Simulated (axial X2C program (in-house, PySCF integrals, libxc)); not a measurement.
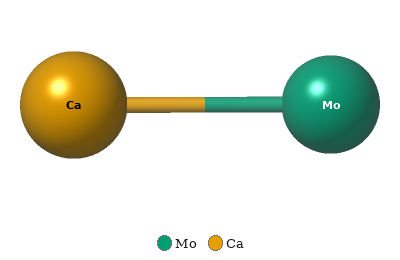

The molecule at the reference distance of 3.245 Å.

## Relativistic diatomic calculation, with input and output: MoCa

System: MoCa, single determinant with Ω = 3.
Method: PBE0, two-component X2C with atomic mean-field Coulomb and Gaunt terms, Mo dyall-cv3z, Ca dyall-cv3z (cores contracted) (axial X2C program (in-house, PySCF integrals, libxc)).

The input:
```
{"zs": [42, 20], "q": 0, "bas": ["dyall-cv3z", "dyall-cv3z"], "levels": ["PBE0", "HF", "BHandHLYP"], "cc": true, "r0": 3.09, "thr": -1.0, "nmax": 90, "npts": 10, "nst": 2, "ntry": 6}
```

The line is the task of a batch: nuclear charges, charge, bases, the levels to run, a first guess of the distance and further settings. This report covers PBE0 with spin-orbit coupling. The log is that of the reference distance 3.245 Å, started from orbitals converged before.

Hardware: 1 thread of Intel Xeon @ 2.50GHz (Skylake/Cascade Lake), 16 GiB of memory available, shared host.

Launched within a batch (the task file carries these settings):
```bash
python <driver script> task.json out
```

Output:
```
two-component X2C + atomic mean field  PBE0
basis functions 259  fitting functions 1024  grid points 5806
iter        total energy     max residual
   1      -4726.660537159     9.46e-05
   2      -4726.660537172     5.87e-05
   3      -4726.660537174     8.73e-06
converged
one-electron -6785.80891131  Coulomb 2084.82914149  exact exchange -39.51868048  xc functional -121.10921473  nuclear repulsion 136.98269867  atomic mean-field constant -2.03557081
```

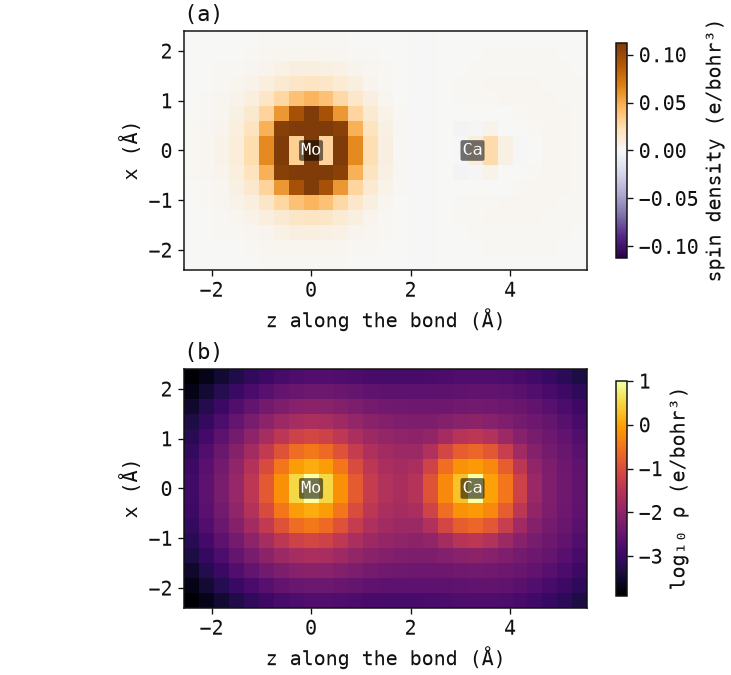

(a) spin density; (b) electron density on a logarithmic scale, in a plane that holds the axis, at 3.25 Å, on points 0.3 Å apart (one half computed, the other mirrored); the structure near the nuclei is finer than these points.

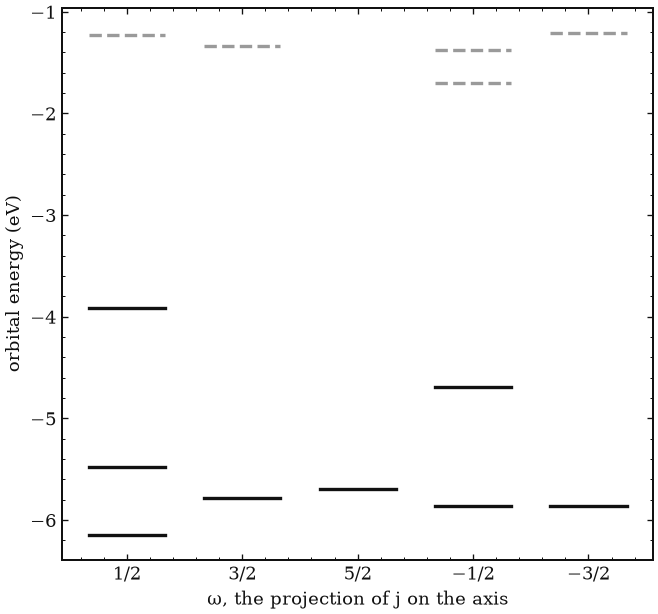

Orbital energies near the frontier at 3.25 Å, filled (solid) and empty (dashed). The highest filled spinor (1/2; 41 % Ca s, 26 % Ca p) lies at −3.91 eV, the lowest empty one (−1/2; 44 % Ca p, 22 % Mo s) at −1.70 eV.

Outcome:

- outcome: not converged in a step after the SCF shown
- wall time: 17 s
- peak memory: 0.62 GiB

What went wrong:

The SCF whose log is shown converged, but a later step did not. The run therefore gave no full result.
